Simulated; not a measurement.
## Electronic structure of Cl2H4OSi2 (SMILES O[SiH](Cl)[SiH2]Cl) in real space

Input

```
crystal:
  periodic: [false, false, false]
  atoms:
    - {symbol: O, position_ang: [-1.849997, 0.527509, -0.536347]}
    - {symbol: Si, position_ang: [-0.875381, -0.609484, 0.121134]}
    - {symbol: Cl, position_ang: [-0.604979, -2.205630, -1.152949]}
    - {symbol: Si, position_ang: [1.252730, 0.311205, 0.474689]}
    - {symbol: Cl, position_ang: [1.577606, 1.465121, -1.214965]}
    - {symbol: H, position_ang: [-1.484066, 1.057265, -1.249307]}
    - {symbol: H, position_ang: [-1.574417, -1.109291, 1.323944]}
    - {symbol: H, position_ang: [2.335675, -0.697250, 0.564861]}
    - {symbol: H, position_ang: [1.311330, 1.214356, 1.651842]}
basis:
  gaussian: {orbitals: def2-TZVPP}
hamiltonian: {xc: pbe0, dispersion: d4}
output: {orbitals: {seedname: orbitals}}
```

Launched as:

```sh
dft run in.yaml --threads 4 --pin off --events-out ev --progress --plain --max-ram 10444MiB
```

Geometry: PBE0-D4/def2-TZVP.

Computed with RKS PBE0-D4/def2-TZVPP.

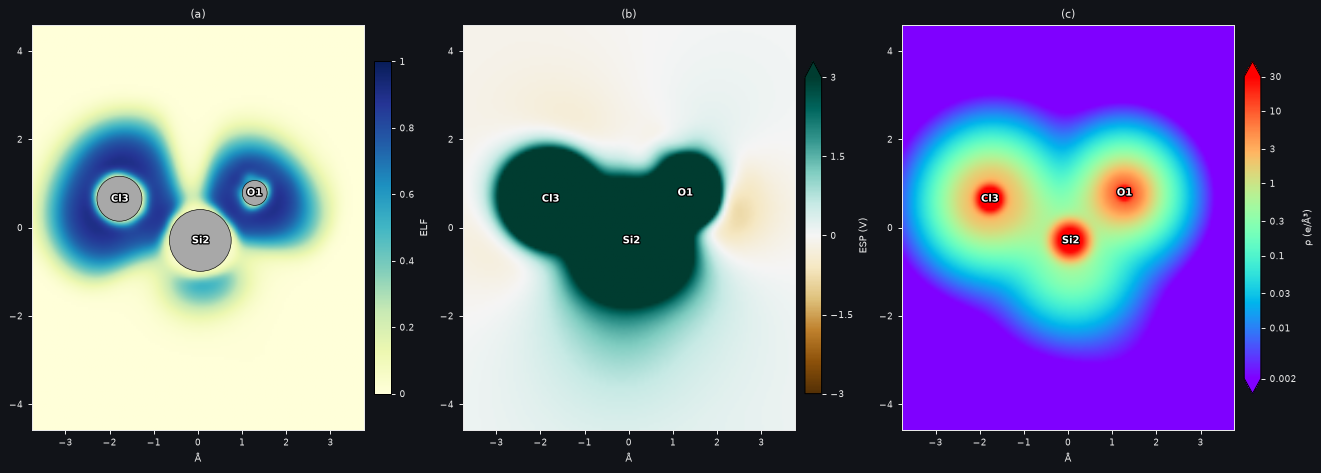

Figure 1. (a) electron localisation function; (b) electrostatic potential; (c) total electron density on the plane of atoms O1, Si2 and Cl3. Grey discs cover the atomic cores in the ELF map.

Q: What do the fields say about this system?

A:
- The plane passes through O, Si and Cl nuclei.
- Si–O (1.64 Å): the density is about 1.2 e/Å³ at the midpoint; the ELF peaks at about 0.85 between the atoms, as expected for a shared but strongly polarised pair.
- Si–Cl (2.06 Å): ρ is about 0.9 e/Å³ halfway; the ELF peaks at about 0.85 between the atoms (a polar covalent bond).
- The ELF also peaks beside Cl3 and O1, away from the bonds: lone-pair regions.
- In this plane, outside the dense part of the molecule, the potential is most negative (−0.8 V) near O1.

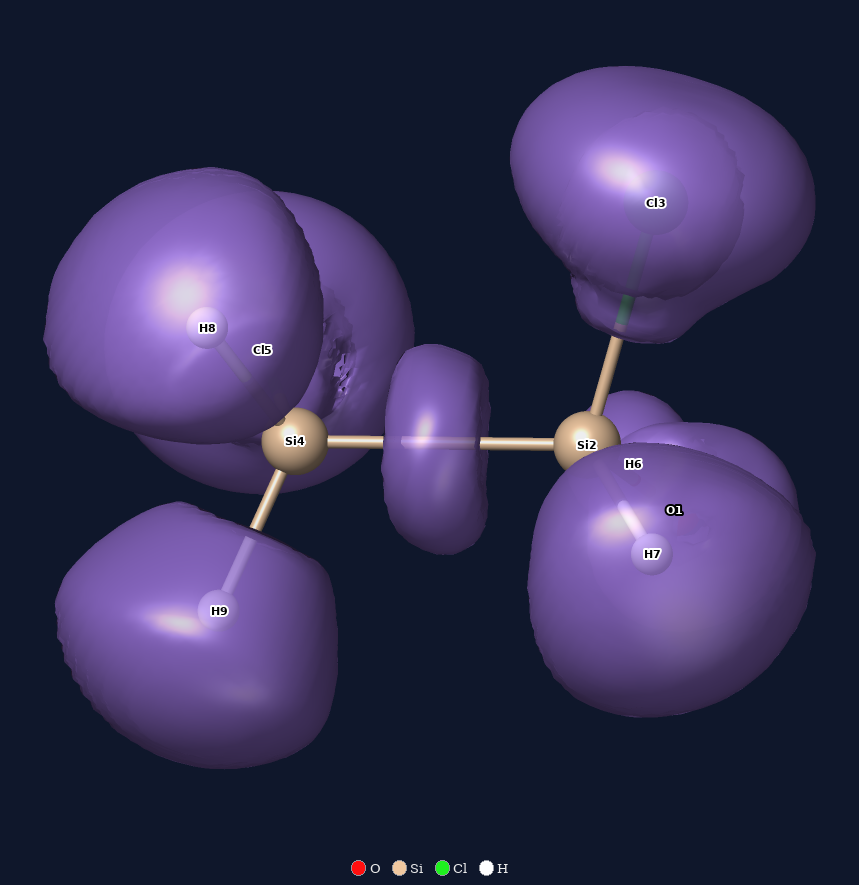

Figure 2. Isosurface of the electron localisation function at 0.8 (purple), seen from one side. Only the valence region is drawn (cores and ρ < 0.01 e/Å³ removed).

Q: Identify the bonds, lone pairs and shells in this picture.

A: At this value the surface marks out one region between bonded Si–Si atoms (shared pairs), three regions around hydrogen nuclei, two regions on Cl in which the atom's valence shell and bonds are merged and one joined region spread over several atoms (H, O), in which their bonds and any lone pairs are merged.

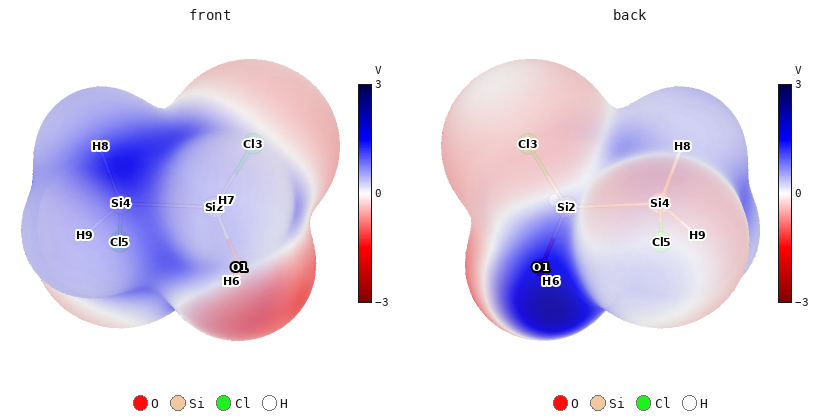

Figure 3. The electrostatic potential painted on the density surface at 0.001 e/bohr³, seen from the front and from behind; red is negative and blue positive.

Q: Where is the surface potential most negative and most positive?

A: The most negative region (about −0.9 V) lies over O1, the most positive (about +2.0 V) over H6.

The PBE0-D4/def2-TZVPP single point behind this (9 atoms in its input) took 3.7 s on 4 threads of Arm Neoverse V2. The host was shared, so the time is rough. The program was a development build.
